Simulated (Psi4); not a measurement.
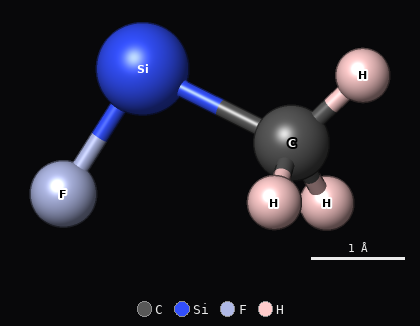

The input geometry (ball-and-stick view, seen at a tilt).

Run report: CH₃FSi, geometry relaxation

CH₃FSi, computed with PBE0/def2-TZVP, RKS, dispersion D4 (Psi4 1.11).

The geometry comes from this level: own PBE0/def2-TZVP.

Input (job.py):
```python
import psi4

psi4.set_memory(3300000000)
psi4.set_num_threads(2)
psi4.set_output_file('psi4.out', False)

molecule = psi4.geometry("""
C     -0.280260     0.381480    -0.140110
Si     0.513310    -0.582870     1.272620
F      1.406040    -1.602700     0.384650
H     -0.946580     1.172860     0.210020
H      0.497720     0.824010    -0.773950
H     -0.851490    -0.306560    -0.775970
symmetry c1
""")

options = {'basis': 'def2-TZVP', 'reference': 'rks', 'scf_type': 'df', 'geom_maxiter': 50, 'max_force_g_convergence': 0.0002}
psi4.set_options(options)

result, w = psi4.optimize("PBE0-D4", molecule=molecule, return_wfn=True)
print('E =', round(result, 9))
print(molecule.to_string(dtype='xyz', units='Angstrom'))
```

Launched with:
```bash
python job.py
```

Output:
```
Psi4 1.11 release

gradient() will perform analytic gradient computation.

   => Loading Basis Set <=

    Name: DEF2-TZVP
    Role: ORBITAL
    Keyword: BASIS

   => PBE0-D4(BJ,EEQ)ATM: Empirical Dispersion <=

        a1 =       0.400856
        a2 =       5.029288
       alp =      16.000000
        s6 =       1.000000
        s8 =       1.200655
        s9 =       1.000000
        ga =       3.000000
        gc =       2.000000
        wf =       6.000000

         ---------------------------------------------------------
                                   SCF
                              RKS Reference
                        2 Threads,   3147 MiB Core
         ---------------------------------------------------------

  ==> Geometry <==

    Molecular point group: c1
    Full point group: C1

    Geometry (in Angstrom), charge = 0, multiplicity = 1:

       Center              X                  Y                   Z               Mass
    ------------   -----------------  -----------------  -----------------  -----------------
         C           -0.867363344696     1.034304765290    -0.783348646210    12.000000000000
         SI          -0.073793344696     0.069954765290     0.629381353790    27.976926534650
         F            0.818936655304    -0.949875234710    -0.258588646210    18.998403162730
         H           -1.533683344696     1.825684765290    -0.433218646210     1.007825032230
         H           -0.089383344696     1.476834765290    -1.417188646210     1.007825032230
         H           -1.438593344696     0.346264765290    -1.419208646210     1.007825032230

  Running in c1 symmetry.

  Rotational constants: A =      0.72187  B =      0.26197  C =      0.19931 [cm^-1]
  Rotational constants: A =  21641.25021  B =   7853.81173  C =   5975.29027 [MHz]
  Nuclear repulsion =   98.643180284148102

  Charge       = 0
  Multiplicity = 1
  Electrons    = 32
  Nalpha       = 16
  Nbeta        = 16

  ==> Algorithm <==

  SCF Algorithm Type is DF.
  DIIS enabled.
  MOM disabled.
  Fractional occupation disabled.
  Guess Type is SAD.
  Energy threshold   = 1.00e-08
  Density threshold  = 1.00e-08
  Integral threshold = 1.00e-12

  ==> Primary Basis <==

  Basis Set: DEF2-TZVP
    Blend: DEF2-TZVP
    Number of shells: 47
    Number of basis functions: 117
    Number of Cartesian functions: 132
    Spherical Harmonics?: true
    Max angular momentum: 3

  ==> DFT Potential <==

   => LibXC <=

    Version 7.1.2

   => Composite Functional: PBE0-D4BJEEQATM <=

    PBE0-d4bjeeqatm Hyb-GGA Exchange-Correlation Functional

    Deriv               =              1
    GGA                 =           TRUE
    Meta                =          FALSE

    Exchange Hybrid     =           TRUE
    MP2 Hybrid          =          FALSE

   => Exchange Functionals <=

    0.7500   Perdew, Burke & Ernzerhof

   => Exact (HF) Exchange <=

    0.2500               HF

   => Correlation Functionals <=

    1.0000   Perdew, Burke & Ernzerhof

   => LibXC Density Thresholds  <==

    XC_HYB_GGA_XC_PBEH:  1.00E-15

   => Molecular Quadrature <=

    Radial Scheme          =       TREUTLER
    Pruning Scheme         =           NONE
    Nuclear Scheme         =       TREUTLER

    Blocking Scheme        =         OCTREE
    BS radius alpha        =              1
    Pruning alpha          =              1
    Radial Points          =             75
    Spherical Points       =            302
    Total Points           =         130413
    Total Blocks           =           1025
    Max Points             =            256
    Max Functions          =            115
    Weights Tolerance      =       1.00E-15

   => Loading Basis Set <=

    Name: (DEF2-TZVP AUX)
    Role: JKFIT
    Keyword: DF_BASIS_SCF

  ==> Integral Setup <==

  DFHelper Memory: AOs need 0.038 GiB; user supplied 1.954 GiB.
  SCF_SUBTYPE=INCORE selected. In-core MEM_DF algorithm will be used.
  Using in-core AOs.

  ==> MemDFJK: Density-Fitted J/K Matrices <==

    J tasked:                   Yes
    K tasked:                   Yes
    wK tasked:                   No
    Memory [MiB]:              2000
    Algorithm:                 Core
    Schwarz Cutoff:           1E-12
    Mask sparsity (%):       1.0081
    Fitting Condition:        1E-10

   => Auxiliary Basis Set <=

  Basis Set: (DEF2-TZVP AUX)
    Blend: DEF2-UNIVERSAL-JKFIT
    Number of shells: 106
    Number of basis functions: 334
    Number of Cartesian functions: 397
    Spherical Harmonics?: true
    Max angular momentum: 4

  Cached 100.0% of DFT collocation blocks in 0.351 [GiB].

  Minimum eigenvalue in the overlap matrix is 1.3578340010E-03.
  Reciprocal condition number of the overlap matrix is 1.9698305650E-04.
    Using symmetric orthogonalization.

  ==> Pre-Iterations <==

  SCF Guess: Superposition of Atomic Densities via on-the-fly atomic UHF (no occupation information).

   -------------------------
    Irrep   Nso     Nmo
   -------------------------
     A        117     117
   -------------------------
    Total     117     117
   -------------------------

  ==> Iterations <==

                           Total Energy        Delta E     RMS |[F,P]|

   @DF-RKS iter SAD:  -428.41431605210579   -4.28414e+02   0.00000e+00
   @DF-RKS iter   1:  -428.77749189921013   -3.63176e-01   7.01688e-03 DIIS/ADIIS
   @DF-RKS iter   2:  -428.62483185942085    1.52660e-01   8.05139e-03 DIIS/ADIIS
   @DF-RKS iter   3:  -429.06269186605880   -4.37860e-01   1.04093e-03 DIIS/ADIIS
   @DF-RKS iter   4:  -429.06566866875704   -2.97680e-03   5.48400e-04 DIIS/ADIIS
   @DF-RKS iter   5:  -429.06712196088711   -1.45329e-03   1.14336e-04 DIIS/ADIIS
   @DF-RKS iter   6:  -429.06718510833264   -6.31474e-05   9.82520e-06 DIIS
   @DF-RKS iter   7:  -429.06718570428501   -5.95952e-07   2.59184e-06 DIIS
   @DF-RKS iter   8:  -429.06718575413436   -4.98493e-08   3.57797e-07 DIIS
   @DF-RKS iter   9:  -429.06718575521330   -1.07894e-09   4.46130e-08 DIIS
   @DF-RKS iter  10:  -429.06718575522905   -1.57456e-11   9.52926e-09 DIIS
  Energy and wave function converged.

  ==> Post-Iterations <==

   Electrons on quadrature grid:
      Ntotal   =   31.9999928939 ; deviation = -7.106e-06

    Orbital Energies [Eh]
    ---------------------

    Doubly Occupied:

       1A    -66.285749     2A    -24.757527     3A    -10.208836
       4A     -5.359305     5A     -3.696924     6A     -3.692486
       7A     -3.687131     8A     -1.211251     9A     -0.727858
      10A     -0.542470    11A     -0.459616    12A     -0.457609
      13A     -0.425274    14A     -0.420681    15A     -0.393352
      16A     -0.242740

    Virtual:

      17A     -0.077765    18A      0.019878    19A      0.046108
      20A      0.101166    21A      0.108121    22A      0.123239
      23A      0.187400    24A      0.206222    25A      0.211596
      26A      0.214718    27A      0.222118    28A      0.250729
      29A      0.262225    30A      0.324060    31A      0.327537
      32A      0.331580    33A      0.397931    34A      0.416060
      35A      0.465071    36A      0.479761    37A      0.516666
      38A      0.597686    39A      0.643430    40A      0.659008
      41A      0.717033    42A      0.768058    43A      0.771727
      44A      0.874219    45A      0.876031    46A      0.894832
      47A      0.955589    48A      0.974648    49A      0.994474
      50A      0.996016    51A      1.058090    52A      1.103460
      53A      1.139332    54A      1.141036    55A      1.151521
      56A      1.184572    57A      1.229022    58A      1.288427
      59A      1.344817    60A      1.393721    61A      1.458037
      62A      1.497387    63A      1.528097    64A      1.581016
      65A      1.596560    66A      1.666208    67A      1.855398
      68A      1.959323    69A      1.994522    70A      2.031889
      71A      2.056458    72A      2.097331    73A      2.310193
      74A      2.319749    75A      2.368123    76A      2.400501
      77A      2.425701    78A      2.432961    79A      2.488985
      80A      2.567840    81A      2.581266    82A      2.626614
      83A      2.862662    84A      3.107632    85A      3.129657
      86A      3.221756    87A      3.257262    88A      3.283260
      89A      3.291969    90A      3.341725    91A      3.428278
      92A      3.535791    93A      3.549037    94A      3.562823
      95A      3.669432    96A      4.024953    97A      4.224954
      98A      4.235024    99A      4.376119   100A      6.026615
     101A      6.235454   102A      6.372125   103A      6.887334
     104A      6.887409   105A      6.895090   106A      6.904050
     107A      6.927326   108A      6.962516   109A      7.137848
     110A      8.332733   111A      8.350780   112A      8.568308
     113A      8.609908   114A      8.737199   115A     10.821429
     116A     22.230248   117A     56.975837

    Final Occupation by Irrep:
              A
    DOCC [    16 ]
    NA   [    16 ]
    NB   [    16 ]

  @DF-RKS Final Energy:  -429.06718575522905

   => Energetics <=

    Nuclear Repulsion Energy =             98.6431802841481016
    One-Electron Energy =                -790.0283117100528898
    Two-Electron Energy =                 290.8257361109569956
    DFT Exchange-Correlation Energy =     -28.5051595980638446
    Empirical Dispersion Energy =          -0.0026308422174004
    VV10 Nonlocal Energy =                  0.0000000000000000
    Total Energy =                       -429.0671857552290476

Computation Completed

Properties will be evaluated at   0.000000,   0.000000,   0.000000 [a0]

Properties computed using the SCF density matrix

 Multipole Moments:

 ------------------------------------------------------------------------------------
     Multipole            Electronic (a.u.)      Nuclear  (a.u.)        Total (a.u.)
 ------------------------------------------------------------------------------------

 L = 1.  Multiply by 2.5417464519 to convert [e a0] to [Debye]
 Dipole X            :          3.2606946           -3.6443690           -0.3836744
 Dipole Y            :         -3.8653579            4.3182179            0.4528600
 Dipole Z            :          2.6234584           -2.8075031           -0.1840447
 Magnitude           :                                                    0.6214183

 ------------------------------------------------------------------------------------

	total time  =          9 seconds =       0.15 minutes

         ------------------------------------------------------------
                                   SCF GRAD
         ------------------------------------------------------------

  ==> Geometry <==

    Molecular point group: c1
    Full point group: C1

    Geometry (in Angstrom), charge = 0, multiplicity = 1:

       Center              X                  Y                   Z               Mass
    ------------   -----------------  -----------------  -----------------  -----------------
         C           -0.867363344696     1.034304765290    -0.783348646210    12.000000000000
         SI          -0.073793344696     0.069954765290     0.629381353790    27.976926534650
         F            0.818936655304    -0.949875234710    -0.258588646210    18.998403162730
         H           -1.533683344696     1.825684765290    -0.433218646210     1.007825032230
         H           -0.089383344696     1.476834765290    -1.417188646210     1.007825032230
         H           -1.438593344696     0.346264765290    -1.419208646210     1.007825032230

  Nuclear repulsion =   98.643180284148102

  ==> Basis Set <==

  Basis Set: DEF2-TZVP
    Blend: DEF2-TZVP
    Number of shells: 47
    Number of basis functions: 117
    Number of Cartesian functions: 132
    Spherical Harmonics?: true
    Max angular momentum: 3

  ==> DFJKGrad: Density-Fitted SCF Gradients <==

    Gradient:                    1
    J tasked:                  Yes
    K tasked:                  Yes
    wK tasked:                  No
    Integrals threads:           2
    Memory [MiB]:             2360
    Schwarz Cutoff:          1E-12
    Fitting Condition:       1E-10

   => Auxiliary Basis Set <=

  Basis Set: (DEF2-TZVP AUX)
    Blend: DEF2-UNIVERSAL-JKFIT
    Number of shells: 106
    Number of basis functions: 334
    Number of Cartesian functions: 397
    Spherical Harmonics?: true
    Max angular momentum: 4

  ==> DFT Potential <==

   => LibXC <=

    Version 7.1.2

   => Composite Functional: PBE0-D4BJEEQATM <=

    PBE0-d4bjeeqatm Hyb-GGA Exchange-Correlation Functional

    Deriv               =              1
    GGA                 =           TRUE
    Meta                =          FALSE

    Exchange Hybrid     =           TRUE
    MP2 Hybrid          =          FALSE

   => Exchange Functionals <=

    0.7500   Perdew, Burke & Ernzerhof

   => Exact (HF) Exchange <=

    0.2500               HF

   => Correlation Functionals <=

    1.0000   Perdew, Burke & Ernzerhof

   => LibXC Density Thresholds  <==

    XC_HYB_GGA_XC_PBEH:  1.00E-15

   => Molecular Quadrature <=

    Radial Scheme          =       TREUTLER
    Pruning Scheme         =           NONE
    Nuclear Scheme         =       TREUTLER

    Blocking Scheme        =         OCTREE
    BS radius alpha        =              1
    Pruning alpha          =              1
    Radial Points          =             75
    Spherical Points       =            302
    Total Points           =         130413
    Total Blocks           =           1025
    Max Points             =            256
    Max Functions          =            115
    Weights Tolerance      =       1.00E-15

  -Total Gradient:
     Atom            X                  Y                   Z
    ------   -----------------  -----------------  -----------------
       1        0.000124516803     0.000056749878     0.000090317346
       2       -0.000115070698     0.000070865339    -0.000005473128
       3        0.000029776218    -0.000028649637     0.000024521117
       4       -0.000010939278    -0.000026340928    -0.000034414485
       5       -0.000012281107    -0.000030306780     0.000017485028
       6       -0.000005279122    -0.000057589885     0.000040120639

	total time  =          1 seconds =       0.02 minutes

    			-----------------------------------------

    			 OPTKING 3.0: for geometry optimizations

    			        with contributions from

    			-----------------------------------------

	                            ===> Fragment 1 <==

	 Z (Atomic Numbers)          Masses                          Geom
	       6.000000            12.000000         -1.63907917  1.95455274 -1.48031440
	      14.000000            27.976927         -0.13944921  0.13219535  1.18935839
	       9.000000            18.998403          1.54756599 -1.79500405 -0.48866172
	       1.000000             1.007825         -2.89824148  3.45004420 -0.81866459
	       1.000000             1.007825         -0.16891004  2.79081324 -2.67809841
	       1.000000             1.007825         -2.71854743  0.65434557 -2.68191566

	 - Coordinate -           - BOHR/RAD -       - ANG/DEG -
	 R(1,2)           =         3.563289           1.885611
	 R(1,4)           =         2.063920           1.092179
	 R(1,5)           =         2.072538           1.096740
	 R(1,6)           =         2.073556           1.097279
	 R(2,3)           =         3.062004           1.620343
	 B(1,2,3)         =         1.714467          98.231746
	 B(2,1,4)         =         1.968331         112.777069
	 B(2,1,5)         =         1.918581         109.926620
	 B(2,1,6)         =         1.909822         109.424751
	 B(4,1,5)         =         1.902518         109.006228
	 B(4,1,6)         =         1.899184         108.815226
	 B(5,1,6)         =         1.862294         106.701600
	 D(3,2,1,4)       =        -3.127396        -179.186620
	 D(3,2,1,5)       =        -1.000441         -57.321058
	 D(3,2,1,6)       =         1.039338          59.549660

	        --- Internal Coordinate Step in ANG or DEG, aJ/ANG or AJ/DEG ---
	-------------------------------------------------------------------------------
	           Coordinate      Previous         Force          Change          New
	           ----------      --------        ------          ------        ------
	               R(1,2)       1.88561        0.00084        0.00027       1.88588
	               R(1,4)       1.09218        0.00017        0.00003       1.09221
	               R(1,5)       1.09674        0.00021        0.00004       1.09678
	               R(1,6)       1.09728       -0.00017       -0.00003       1.09725
	               R(2,3)       1.62034       -0.00050       -0.00007       1.62028
	             B(1,2,3)      98.23175        0.00000        0.00663      98.23837
	             B(2,1,4)     112.77707       -0.00000       -0.01359     112.76348
	             B(2,1,5)     109.92662       -0.00000       -0.01715     109.90947
	             B(2,1,6)     109.42475        0.00001        0.03647     109.46122
	             B(4,1,5)     109.00623       -0.00000       -0.01248     108.99375
	             B(4,1,6)     108.81523        0.00000        0.01238     108.82761
	             B(5,1,6)     106.70160       -0.00000       -0.00507     106.69653
	           D(3,2,1,4)    -179.18662        0.00000       -1.14432    -180.33094
	           D(3,2,1,5)     -57.32106       -0.00000       -1.18201     -58.50307
	           D(3,2,1,6)      59.54966       -0.00000       -1.17674      58.37292
	-------------------------------------------------------------------------------

	                                 ==> Convergence Check <==

	Measures of convergence in internal coordinates in au.

	Criteria marked as inactive (o), active & met (*), and active & unmet ( ).

	----------------------------------------------------------------------------------------------~
	   Step    Total Energy     Delta E     Max Force     RMS Force      Max Disp      RMS Disp   ~
	----------------------------------------------------------------------------------------------~
	  Convergence Criteria              o    2.00e-04 *             o             o             o~
	----------------------------------------------------------------------------------------------~
	     1    -429.06718576   -4.29e+02 o    1.02e-04 *    4.43e-05 o    2.06e-02 o    9.12e-03 o  ~
	----------------------------------------------------------------------------------------------

Next Geometry in Ang
	Fragment 1 (Ang)

	    C  -0.8662820073   1.0352636918  -0.7834424254
	   Si  -0.0660461864   0.0763365385   0.6295729360
	    F   0.8099505426  -0.9577585510  -0.2584413043
	    H  -1.5383560681   1.8217267811  -0.4331321356
	    H  -0.0910917891   1.4839272105  -1.4164568816
	    H  -1.4320545599   0.3436729209  -1.4202720664

    Final optimized geometry and variables:
    Molecular point group: c1
    Full point group: C1

    Geometry (in Angstrom), charge = 0, multiplicity = 1:

    C           -0.867363344696     1.034304765290    -0.783348646210
    SI          -0.073793344696     0.069954765290     0.629381353790
    F            0.818936655304    -0.949875234710    -0.258588646210
    H           -1.533683344696     1.825684765290    -0.433218646210
    H           -0.089383344696     1.476834765290    -1.417188646210
    H           -1.438593344696     0.346264765290    -1.419208646210
```

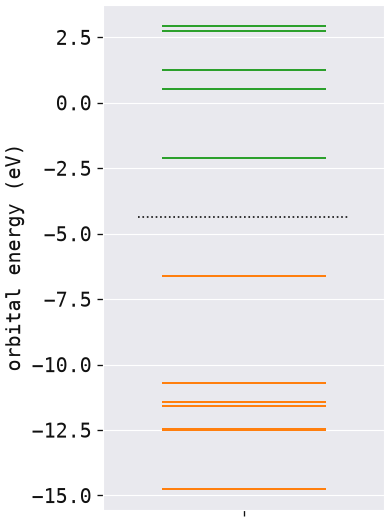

Orbital energies near the frontier; the dotted line parts filled from empty levels, and levels within 0.02 eV of each other stand side by side. Highest filled −6.61 eV, lowest empty −2.12 eV, 4.49 eV apart.

Results in brief:

| quantity | value |
| --- | --- |
| outcome | converged |
| total energy | −429.067186 hartree |
| dispersion energy | −0.002631 hartree |
| basis functions | 117 |
| HOMO | −6.61 eV |
| LUMO | −2.12 eV |
| dipole moment | 1.58 D |
| hardware | 2 threads of AMD EPYC (Zen 3), 192 GiB of memory available, shared host |
| wall time | 13 s (CPU time 28 s) |
| peak memory | 0.61 GiB |
